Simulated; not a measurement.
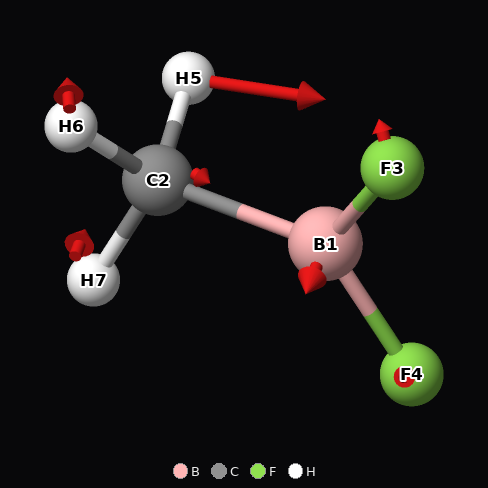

The arrows show one normal mode. Harmonic vibrations computed with RKS PBE0-D4/def2-TZVP at a stationary point of the same level.

Estimate its harmonic wavenumber.

469 cm⁻¹; it is mode 3 of 15 counted from the lowest.

Timing: the PBE0-D4/def2-TZVP vibrational analysis behind this (7 atoms in its input) took 17 s on 8 threads of Arm Neoverse V2. The host was shared, so the time is rough. The program was a development build.
